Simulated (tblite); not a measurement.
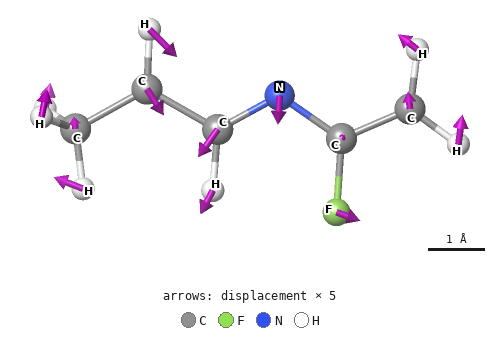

This is a relaxation of C5H7FN (multiplicity 2). The starting structure is drawn; purple arrows show the displacements, 5 times their true length. The two geometries are superimposed by the best rigid fit.

A ball-and-stick model, seen face on.

Method: tblite 0.8.0, GFN2-xTB geometry optimisation, gas phase. 

Describe the change and its energy.

After 39 geometry steps the energy has fallen by 0.346 eV. An H atom moves most after the best rigid fit: 0.14 Å. Largest moves by element: H 0.14 Å, C 0.12 Å, N 0.11 Å, F 0.09 Å. Among the contacts that change: C–C 1.470 → 1.360 Å, C–N 1.278 → 1.333 Å, C–N 1.360 → 1.312 Å, C–F 1.338 → 1.379 Å. Among the angles between lasting bonds that change: C–N–C 116.4° → 122.7°, C–C–H 115.1° → 119.4°, C–C–H 121.6° → 117.7°. The run took 0.15 s on 1 thread of Arm Neoverse V2 (shared host).
